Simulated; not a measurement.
# tetragonal SnO 3 layers, AA: gap against applied field, fitted and tested on a withheld row

System: tetragonal SnO 3 layers, AA, 6 Sn and 6 O in the cell. Cell as run: a = 3.833, b = 3.833, c = 29.916 Å, angles 90.0, 90.0, 90.0°, 12 atoms. From the study “3-layer tetragonal SnO (AA) in a perpendicular field”.

Method: plane-wave DFT, PBE-D3(BJ), built-in PAW; response to a field along the normal, atoms held. The program's warnings: vacuum below Fermi and xc potential rough in thin density. Semilocal functionals give gaps that are too small, and excitons are not included. The field series itself is without spin-orbit coupling.

The smaller of the gaps on the path and on the k-mesh, counted as 0 under 0.03 eV.

Results; the value marked ? is withheld:

```csv
applied field (V/Å),gap (eV)
-0.3,0.4677
-0.1,?
0,0.5070
0.1,0.5026
0.5,0.4014
```

**Question.** What gap should the row at applied field = -0.1 V/Å hold? Fit a suitable law to the other rows.

**Law.** A field shifts band edges to first order where they sit on different layers and to second order through mixing, so the gap is fitted as a parabola in the field. In symbols, E_g = c0 + c1 F + c2 F², with gap in eV.

**Fit.** Least squares on 4 rows gives c0 = 0.506809, c1 = 0.0023444 and c2 = -0.426396.

```csv
applied field (V/Å),computed,fit,computed − fit
-0.3,0.4677,0.46773,-0.00003
0,0.5070,0.50681,0.00019
0.1,0.5026,0.50278,-0.00018
0.5,0.4014,0.40138,0.00002
```

The linear term is 0.00234 eV per V/Å and the quadratic one -0.426 eV per (V/Å)².

**Prediction.** At applied field = -0.1 V/Å the law predicts 0.50231 eV. The computed value is 0.5026 eV, 0.00029 above the prediction (0.1 % of it). The row lies between fitted rows, so this is an interpolation.

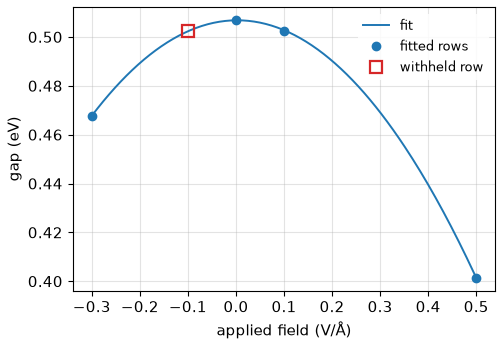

The rows, the fitted law and the withheld row.

Wall times in the study that this comes from, which may hold more runs than are used here (PBE-D3(BJ), SnO, 12 atoms, k-mesh 12×12×1, cutoff 420 eV), all on 4 threads of Arm Neoverse V1, shared host:

| run | runs | wall time |
| --- | --- | --- |
| SCF, bands and DOS | 2 | 91 to 98 s each |
| SCF and bands | 3 | 70 to 76 s each |

[Logs are printed without paths, hosts, clocks, repeated set-up lines and the standing remarks that a program may print on its own settings, such as how far it seeks lower states.]

[Hosts, paths, dates, database ids (printed as entryN), source tags and the programs' standing remarks are cut or masked in the printed files.]

[Maps of the electrostatic potential energy from the program leave out the sawtooth potential of an applied field or a dipole correction, so their vacuum need not be flat; planar profiles and work functions include it.]
